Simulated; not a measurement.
Geometry relaxation of IrBrO$_{3}$ (part 3 of 3)

The same run, continued: IrBrO$_{3}$ (Cmcm, 10 atoms in the cell); DFT with r2SCAN, PAW plane waves, no spin polarisation; cutoff 500 eV, 6×6×3 k-mesh, Fermi–Dirac smearing. The structure is a generated one, with these elements put on the sites of a known structure type; it need not be a known phase.

Geometry of the input (Å; fractional positions):
```
3.1964  0.0000  0.0000
1.5982  -5.0358  0.0000
0.0000  0.0000  -7.4388
Br 0.2503  0.4993  0.7500
Br 0.7497  0.5007  0.2500
Ir 0.0000  0.0000  0.0000
Ir 0.0000  0.0000  0.5000
O  0.9255  0.1490  0.7500
O  0.0745  0.8510  0.2500
O  0.6267  0.7467  0.9498
O  0.3733  0.2533  0.4497
O  0.3733  0.2533  0.0503
O  0.6267  0.7467  0.5503
```

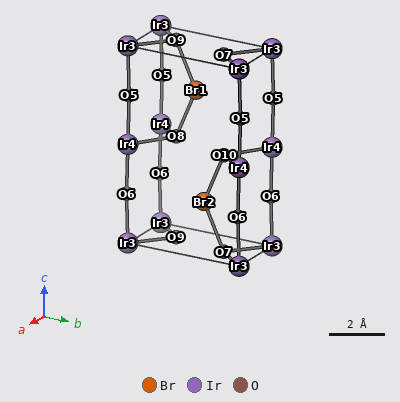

Fig. 1: The geometry at step 5 of the log (ball-and-stick view of the cell of the calculation, seen slightly off an axis; atoms are numbered from 1 in the order of the input).

**Output, continued**
```
  k-point 2: bands = ["-84.6124", "-84.6124", "-41.1085", "-41.0843", "-40.8648", "-40.8632", "-40.5630", "-40.5612", "-11.2413", "-10.4228", "-9.8808", "-9.7461", "-9.1334", "-8.8508", "-4.9789", "-4.4931", "0.9912", "2.0582", "2.8406", "3.1108", "3.2527", "3.6287", "3.6616", "5.0277", "5.0423", "5.6919", "6.0629", "6.3732", "6.5823", "6.7473", "7.4970", "7.8333", "8.0735", "8.1076", "8.1415", "8.8005", "9.1186", "9.7439", "10.2483", "10.2765", "10.5479", "10.9493", "11.9939", "12.1178", "12.8512", "13.0159", "13.1536", "14.6364", "14.9394", "16.6770", "18.4303", "19.4242"]
  k-point 25: bands = ["-84.6100", "-84.6099", "-41.0962", "-41.0843", "-40.9621", "-40.9611", "-40.5469", "-40.5460", "-10.0983", "-10.0364", "-9.7933", "-9.6494", "-9.5668", "-9.1169", "-4.2761", "-4.2254", "2.1475", "2.6123", "2.7979", "3.0157", "3.1792", "4.0184", "4.1368", "4.4950", "4.6529", "4.8930", "5.7636", "5.9537", "6.0621", "6.4105", "6.4411", "6.6295", "7.3884", "7.7364", "8.0496", "8.2246", "8.8826", "8.9244", "9.3840", "9.5909", "9.8339", "11.2156", "11.6070", "12.2861", "12.5417", "12.7200", "13.7240", "14.1441", "14.7477", "16.5628", "20.5209", "20.8676"]
--- Relaxed structure (9 steps of the walk, 9 accepted, 0 SCFs on fresh bases) ---
  F+E_penalty+E_count = -32880.78696597 eV   max|allowed force component| = 7.799e-3 eV/Å
  atoms:
    - { symbol: Br, position: [0.2941842662266548, 0.4116314675466905, 0.75] }
    - { symbol: Br, position: [0.7058157337733453, 0.5883685324533096, 0.25] }
    - { symbol: Ir, position: [-4.91956076101793e-19, 9.839121511667782e-19, 1.165998383030618e-20] }
    - { symbol: Ir, position: [-4.919560761017932e-19, 9.839121511667782e-19, 0.5] }
    - { symbol: O, position: [1.0026129419958734, -0.005225883991746327, 0.75] }
    - { symbol: O, position: [-0.0026129419958732525, 1.0052258839917465, 0.25] }
    - { symbol: O, position: [0.6233612775120083, 0.7532774449759834, 1.0024315872391776] }
    - { symbol: O, position: [0.3766387224879918, 0.24672255502401666, 0.5024315872391775] }
    - { symbol: O, position: [0.3766387224879918, 0.24672255502401666, -0.0024315872391774645] }
    - { symbol: O, position: [0.6233612775120083, 0.7532774449759834, 0.4975684127608226] }
--- Löwdin populations: 10 sites ---
  site symbol       q [e]
     0     Br      6.4562
     1     Br      6.4562
     2     Ir     15.4789
     3     Ir     15.4789
     4      O      6.6458
     5      O      6.6458
     6      O      6.6068
     7      O      6.6068
     8      O      6.6068
     9      O      6.6068
  spilling = 0.004893 (of n_electrons = 84.000000)
--- Bader charges: 10 sites ---
  site symbol  charge [e]  shift [e]
     0     Br      0.5755     0.0004
     1     Br      0.5755     0.0004
     2     Ir      1.9116     0.0028
     3     Ir      1.9116     0.0028
     4      O     -0.8801     0.0045
     5      O     -0.8801     0.0045
     6      O     -0.8035     0.0007
     7      O     -0.8035     0.0007
     8      O     -0.8035     0.0007
     9      O     -0.8035     0.0007
  estimated error of the sums over rays = 5.7e-4 e
```

**Trajectory as extended XYZ (Å, eV, eV/Å), 9 frames, from step=1 to step=9**
```
10
Lattice="3.1964 0.0000 0.0000 1.5982 -5.0358 0.0000 0.0000 0.0000 -7.4388" Properties=species:S:1:pos:R:3:forces:R:3 step=1 energy=-32877.67284
Br    1.5982   -2.5145   -5.5791    0.0000   0.6779   0.0000
Br    3.1964   -2.5213   -1.8597    0.0000  -0.6779   0.0000
Ir    0.0000    0.0000    0.0000    0.0000   0.0000   0.0000
Ir    0.0000    0.0000   -3.7194    0.0000   0.0000   0.0000
O     3.1964   -0.7502   -5.5791    0.0000   1.1986   0.0000
O     1.5982   -4.2856   -1.8597    0.0000  -1.1986   0.0000
O     3.1964   -3.7600   -7.0650    0.0000  -2.1728  -1.5246
O     1.5982   -1.2758   -3.3456    0.0000   2.1728  -1.5246
O     1.5982   -1.2758   -0.3738    0.0000   2.1728   1.5246
O     3.1964   -3.7600   -4.0932    0.0000  -2.1728   1.5246
10
Lattice="3.1964 0.0000 0.0000 1.5982 -5.0358 0.0000 0.0000 0.0000 -7.4388" Properties=species:S:1:pos:R:3:forces:R:3 step=2 energy=-32879.23047
Br    1.5982   -2.4501   -5.5791    0.0000   0.2925   0.0000
Br    3.1964   -2.5857   -1.8597    0.0000  -0.2925   0.0000
Ir    0.0000    0.0000    0.0000    0.0000   0.0000   0.0000
Ir    0.0000    0.0000   -3.7194    0.0000   0.0000   0.0000
O     3.1964   -0.6322   -5.5791    0.0000   1.2310   0.0000
O     1.5982   -4.4036   -1.8597    0.0000  -1.2310   0.0000
O     3.1964   -3.8564   -7.2218    0.0000  -0.3027  -0.5884
O     1.5982   -1.1794   -3.5024    0.0000   0.3027  -0.5884
O     1.5982   -1.1794   -0.2170    0.0000   0.3027   0.5884
O     3.1964   -3.8564   -3.9363    0.0000  -0.3027   0.5884
10
Lattice="3.1964 0.0000 0.0000 1.5982 -5.0358 0.0000 0.0000 0.0000 -7.4388" Properties=species:S:1:pos:R:3:forces:R:3 step=3 energy=-32879.86678
Br    1.5982   -2.3619   -5.5791    0.0000   0.3648   0.0000
Br    3.1964   -2.6740   -1.8597    0.0000  -0.3648   0.0000
Ir    0.0000    0.0000    0.0000    0.0000   0.0000   0.0000
Ir    0.0000    0.0000   -3.7194    0.0000   0.0000   0.0000
O     3.1964   -0.4371   -5.5791    0.0000   0.8391   0.0000
O     1.5982   -4.5987   -1.8597    0.0000  -0.8391   0.0000
O     3.1964   -3.8707   -7.3396    0.0000   0.8512  -0.2307
O     1.5982   -1.1651   -3.6202    0.0000  -0.8512  -0.2307
O     1.5982   -1.1651   -0.0992    0.0000  -0.8512   0.2307
O     3.1964   -3.8707   -3.8186    0.0000   0.8512   0.2307
10
Lattice="3.1964 0.0000 0.0000 1.5982 -5.0358 0.0000 0.0000 0.0000 -7.4388" Properties=species:S:1:pos:R:3:forces:R:3 step=4 energy=-32880.47969
Br    1.5982   -2.2236   -5.5791    0.0000   0.4368   0.0000
Br    3.1964   -2.8122   -1.8597    0.0000  -0.4368   0.0000
Ir    0.0000    0.0000    0.0000    0.0000   0.0000   0.0000
Ir    0.0000    0.0000   -3.7194    0.0000   0.0000   0.0000
O     3.1964   -0.2440   -5.5791    0.0000   0.6685   0.0000
O     1.5982   -4.7918   -1.8597    0.0000  -0.6685   0.0000
O     3.1964   -3.8216   -7.4437    0.0000   0.5287   0.0795
O     1.5982   -1.2143   -3.7243    0.0000  -0.5287   0.0795
O     1.5982   -1.2143    0.0049    0.0000  -0.5287  -0.0795
O     3.1964   -3.8216   -3.7145    0.0000   0.5287  -0.0795
10
Lattice="3.1964 0.0000 0.0000 1.5982 -5.0358 0.0000 0.0000 0.0000 -7.4388" Properties=species:S:1:pos:R:3:forces:R:3 step=5 energy=-32880.69742
Br    1.5982   -2.0343   -5.5791    0.0000  -0.6916   0.0000
Br    3.1964   -3.0015   -1.8597    0.0000   0.6916   0.0000
Ir    0.0000    0.0000    0.0000    0.0000   0.0000   0.0000
Ir    0.0000    0.0000   -3.7194    0.0000   0.0000   0.0000
O     3.1964   -0.0520   -5.5791    0.0000   0.4770   0.0000
O     1.5982   -4.9839   -1.8597    0.0000  -0.4770   0.0000
O     3.1964   -3.7793   -7.4802    0.0000  -0.2887   0.3877
O     1.5982   -1.2565   -3.7608    0.0000   0.2887   0.3877
O     1.5982   -1.2565    0.0414    0.0000   0.2887  -0.3877
O     3.1964   -3.7793   -3.6780    0.0000  -0.2887  -0.3877
10
Lattice="3.1964 0.0000 0.0000 1.5982 -5.0358 0.0000 0.0000 0.0000 -7.4388" Properties=species:S:1:pos:R:3:forces:R:3 step=6 energy=-32880.77229
Br    1.5982   -2.1011   -5.5791    0.0000   0.2314   0.0000
Br    3.1964   -2.9348   -1.8597    0.0000  -0.2314   0.0000
Ir    0.0000    0.0000    0.0000    0.0000   0.0000   0.0000
Ir    0.0000    0.0000   -3.7194    0.0000   0.0000   0.0000
O     3.1964    0.0187   -5.5791    0.0000  -0.0190   0.0000
O     1.5982   -5.0545   -1.8597    0.0000   0.0190   0.0000
O     3.1964   -3.7868   -7.4727    0.0000  -0.1132   0.2115
O     1.5982   -1.2491   -3.7533    0.0000   0.1132   0.2115
O     1.5982   -1.2491    0.0340    0.0000   0.1132  -0.2115
O     3.1964   -3.7868   -3.6854    0.0000  -0.1132  -0.2115
10
Lattice="3.1964 0.0000 0.0000 1.5982 -5.0358 0.0000 0.0000 0.0000 -7.4388" Properties=species:S:1:pos:R:3:forces:R:3 step=7 energy=-32880.78124
Br    1.5982   -2.0661   -5.5791    0.0000  -0.0641   0.0000
Br    3.1964   -2.9697   -1.8597    0.0000   0.0641   0.0000
Ir    0.0000    0.0000    0.0000    0.0000   0.0000   0.0000
Ir    0.0000    0.0000   -3.7194    0.0000   0.0000   0.0000
O     3.1964    0.0275   -5.5791    0.0000  -0.0149   0.0000
O     1.5982   -5.0634   -1.8597    0.0000   0.0149   0.0000
O     3.1964   -3.7931   -7.4418    0.0000   0.0171  -0.1801
O     1.5982   -1.2428   -3.7224    0.0000  -0.0171  -0.1801
O     1.5982   -1.2428    0.0030    0.0000  -0.0171   0.1801
O     3.1964   -3.7931   -3.7164    0.0000   0.0171   0.1801
10
Lattice="3.1964 0.0000 0.0000 1.5982 -5.0358 0.0000 0.0000 0.0000 -7.4388" Properties=species:S:1:pos:R:3:forces:R:3 step=8 energy=-32880.78697
Br    1.5982   -2.0729   -5.5791    0.0000  -0.0040   0.0000
Br    3.1964   -2.9629   -1.8597    0.0000   0.0040   0.0000
Ir    0.0000    0.0000    0.0000    0.0000   0.0000   0.0000
Ir    0.0000    0.0000   -3.7194    0.0000   0.0000   0.0000
O     3.1964    0.0263   -5.5791    0.0000  -0.0023   0.0000
O     1.5982   -5.0621   -1.8597    0.0000   0.0023   0.0000
O     3.1964   -3.7934   -7.4569    0.0000   0.0078   0.0071
O     1.5982   -1.2425   -3.7375    0.0000  -0.0078   0.0071
O     1.5982   -1.2425    0.0181    0.0000  -0.0078  -0.0071
O     3.1964   -3.7934   -3.7013    0.0000   0.0078  -0.0071
10
Lattice="3.1964 0.0000 0.0000 1.5982 -5.0358 0.0000 0.0000 0.0000 -7.4388" Properties=species:S:1:pos:R:3:forces:R:3 step=9 energy=-32880.78697
Br    1.5982   -2.0729   -5.5791    0.0000  -0.0041   0.0000
Br    3.1964   -2.9629   -1.8597    0.0000   0.0041   0.0000
Ir    0.0000    0.0000    0.0000    0.0000   0.0000   0.0000
Ir    0.0000    0.0000   -3.7194    0.0000   0.0000   0.0000
O     3.1964    0.0263   -5.5791    0.0000  -0.0022   0.0000
O     1.5982   -5.0621   -1.8597    0.0000   0.0022   0.0000
O     3.1964   -3.7934   -7.4569    0.0000   0.0078   0.0071
O     1.5982   -1.2425   -3.7375    0.0000  -0.0078   0.0071
O     1.5982   -1.2425    0.0181    0.0000  -0.0078  -0.0071
O     3.1964   -3.7934   -3.7013    0.0000   0.0078  -0.0071
```

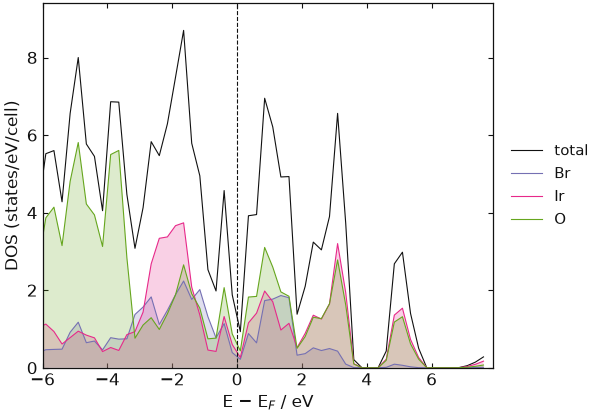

Fig. 2: Density of states (projected on Löwdin-orthogonalised atomic shells), with energies from the Fermi level. There are states at the Fermi level: a metal at this level of theory.

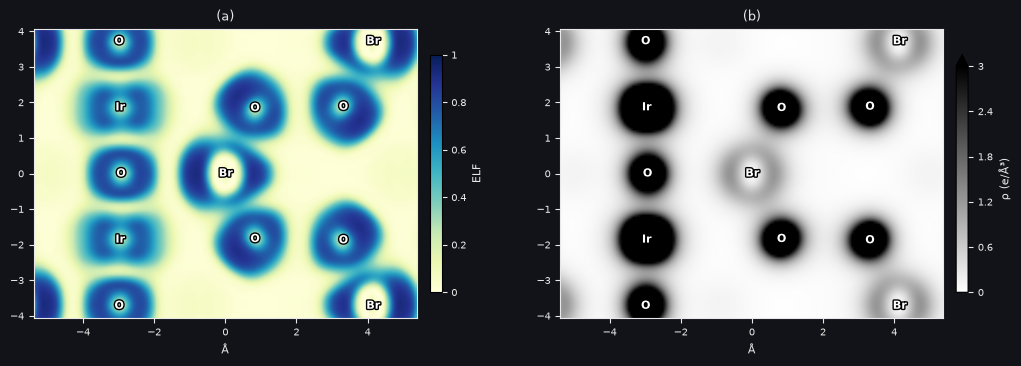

Fig. 3: (a) ELF; (b) valence electron density on the (100) plane of the conventional cell. The plane passes through Br, Ir and O nuclei. Ir–O (1.86 Å): ρ is about 1.2 e/Å³ halfway; the ELF is about 0.20 at the midpoint; no shared pair; the contact is polar. Br–O (2.02 Å): ρ is about 0.76 e/Å³ halfway; the ELF peaks at about 0.75 between the atoms. Away from the nuclei the density in this plane falls to 0.02 e/Å³ at its lowest. The strong features right at Ir lie inside the PAW spheres (semicore, d or f shells) and say nothing about bonding. The plotted fields are those of the smooth pseudo-waves, so they aren't physical inside the PAW spheres.

**Key numbers**

```tsv
quantity	value
outcome	converged
space group (tolerance 0.01 Å)	Cmcm (63)
electrons treated	84
free energy	−32880.7870 eV
Fermi energy	11.410 eV
pressure	11.14 GPa
final volume	119.74 Å³
electronic character	metal
largest force (length of the vector) at the end	0.011 eV/Å
final cell	a = 3.196 Å, b = 5.283 Å, c = 7.439 Å, α = 90.00°, β = 90.00°, γ = 72.39°
hardware	2 threads of an x86-64 CPU, shared host
wall time	92 s (CPU time 3 min)
peak memory	0.86 GiB
```

**Notes**

The program warns: the SCF threshold is looser than advised for the printed stress. Spin–orbit coupling is left out, which matters for Ir.
